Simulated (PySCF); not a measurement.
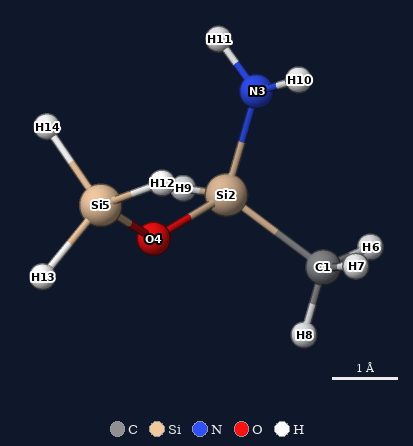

**Figure 1.** The input geometry (ball-and-stick view, seen at a tilt; atoms are numbered from 1 in the order of the input). Bond lengths as drawn: C–H 1.10 Å, C–Si 1.86 Å, H–N 1.01 Å, H–Si 1.49 to 1.50 Å, N–Si 1.72 Å and O–Si 1.65 to 1.68 Å.

CH9NOSi2: NMR shielding calculation

System: CH9NOSi2.
Method: GIAO PBE0/pcSseg-1 NMR shielding, non-relativistic, IEF-PCM cyclohexane (PySCF 2.14.0).

The geometry comes from this level: PBE0-D3(BJ)/def2-SVP. It belongs to a series of runs on one base structure; here: solvent cyclohexane. Figures and captions count atoms from 1; the log counts them from 0 in places.

### Input file
```
{"job": {"kind": "nmr", "xc": "PBE0", "basis": "pcSseg-1", "solvent": "cyclohexane", "pop": false}, "charge": 0, "multiplicity": 1}
C     -1.916108    -1.005650     0.203699
Si    -0.574131     0.007642     1.003191
N     -0.658121     1.634834     0.446521
O      0.888243    -0.726231     0.634703
Si     2.299365    -0.248225    -0.084807
H     -2.913624    -0.654367     0.507638
H     -1.846766    -0.941524    -0.894114
H     -1.816970    -2.065921     0.481340
H     -0.672565     0.045586     2.489334
H     -0.822427     1.867676    -0.525522
H     -0.213388     2.396594     0.943843
H      2.068478     0.173317    -1.502612
H      3.247165    -1.398478    -0.075467
H      2.923956     0.899836     0.644600
```

The first line tells a small driver script what to run in PySCF; the rest is the geometry in Å.

Hardware: 1 CPU thread, shared host.

Run as:
```bash
OMP_NUM_THREADS=1 python <driver script> task.json out
```

### Output
```
coarse grid: 12064 points
cycle   1  E = -751.9505998806  dE =  2.152e-01  |g| = 8.468e-01  |ddm| = 3.247e+00
cycle   2  E = -751.7499490390  dE =  2.007e-01  |g| = 1.321e+00  |ddm| = 1.644e+00
cycle   3  E = -752.0810098783  dE = -3.311e-01  |g| = 1.478e-01  |ddm| = 1.174e+00
cycle   4  E = -752.0849654257  dE = -3.956e-03  |g| = 4.878e-02  |ddm| = 1.307e-01
cycle   5  E = -752.0854470651  dE = -4.816e-04  |g| = 1.083e-02  |ddm| = 3.890e-02
cycle   6  E = -752.0854694963  dE = -2.243e-05  |g| = 3.130e-03  |ddm| = 9.835e-03
cycle   7  E = -752.0854717958  dE = -2.300e-06  |g| = 4.427e-04  |ddm| = 2.678e-03
final grid: 105608 points
cycle   8  E = -752.1200793919  dE = -8.734e-06  |g| = 9.816e-03  |ddm| = 1.539e-02
cycle   9  E = -752.1200546060  dE =  2.479e-05  |g| = 1.508e-02  |ddm| = 1.604e-02
cycle  10  E = -752.1200980199  dE = -4.341e-05  |g| = 1.267e-03  |ddm| = 1.018e-02
cycle  11  E = -752.1200983471  dE = -3.272e-07  |g| = 1.447e-04  |ddm| = 9.725e-04
cycle  12  E = -752.1200983507  dE = -3.604e-09  |g| = 5.202e-05  |ddm| = 1.352e-04
cycle  13  E = -752.1200983512  dE = -4.134e-10  |g| = 2.220e-05  |ddm| = 4.870e-05
```

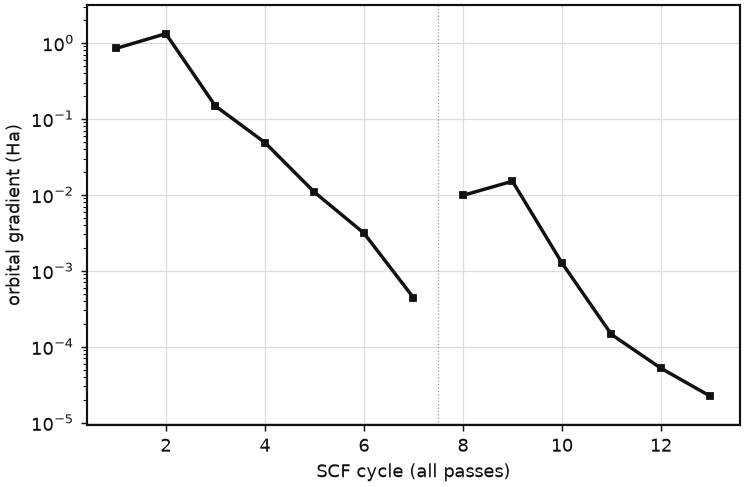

**Figure 2.** Convergence of the self-consistent field: orbital gradient against the SCF cycle. The dotted line marks the change from a coarse to the final integration grid. The first 7 cycles use a coarse grid, the final grid takes over at cycle 8, and the field converges after 13 cycles in all.

```
converged SCF energy = -752.1200983512

GIAO shielding tensors (ppm)
atom      isotropic    diamagn.    paramagn.     s11        s22        s33       span
  0 C      185.380     255.959     -70.579    175.660    187.321    193.159     17.500
  1 Si     367.781     880.409    -512.628    338.686    364.187    400.470     61.785
  2 N      232.324     321.652     -89.328    214.169    219.686    263.118     48.948
  3 O      280.401     401.702    -121.301    237.977    267.224    336.003     98.027
  4 Si     396.286     878.804    -482.518    355.106    363.885    469.867    114.761
  5 H       31.205      28.963       2.241     26.810     28.280     38.524     11.714
  6 H       31.013      32.672      -1.659     27.169     29.230     36.640      9.471
  7 H       30.934      30.046       0.889     26.570     28.458     37.774     11.204
  8 H       26.522      28.978      -2.456     23.336     24.260     31.970      8.634
  9 H       30.187      33.423      -3.236     24.312     26.084     40.165     15.853
 10 H       29.950      31.310      -1.359     23.600     25.115     41.136     17.537
 11 H       26.312      30.118      -3.807     22.958     24.963     31.014      8.056
 12 H       26.437      28.263      -1.826     23.236     24.540     31.534      8.298
 13 H       26.301      28.977      -2.677     23.024     24.729     31.148      8.124
```

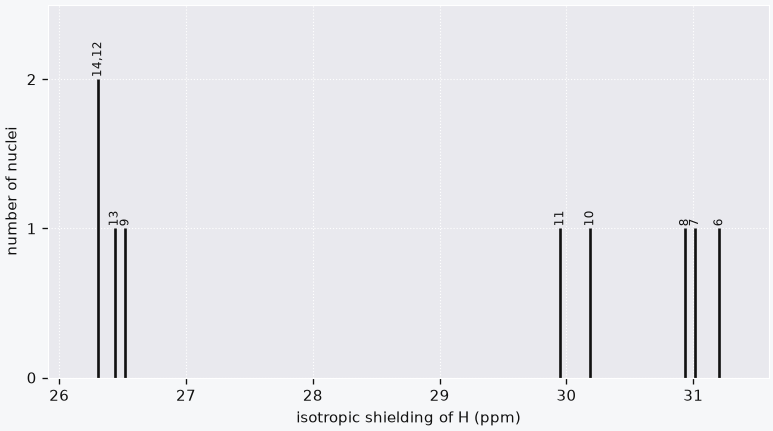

**Figure 3.** Isotropic shieldings of the hydrogen nuclei in this fixed geometry, labelled by atom number; shielding grows to the right, so chemical shift grows to the left. The least shielded is H14 (26.3 ppm), the most shielded H6 (31.2 ppm).

### Key numbers

| quantity | value |
| --- | --- |
| outcome | converged |
| total energy | −752.120098 hartree |
| HOMO | −7.52 eV |
| LUMO | 0.60 eV |
| dipole moment | 1.81 D |
| isotropic shielding, C | 185.4 ppm |
| isotropic shielding, Si | 367.8 to 396.3 ppm |
| isotropic shielding, N | 232.3 ppm |
| isotropic shielding, O | 280.4 ppm |
| isotropic shielding, H | 26.3 to 31.2 ppm |
| wall time | 11 s |
| peak memory | 0.89 GiB |

Hardware used: one thread of Arm Neoverse V2. The machine was shared with other jobs.
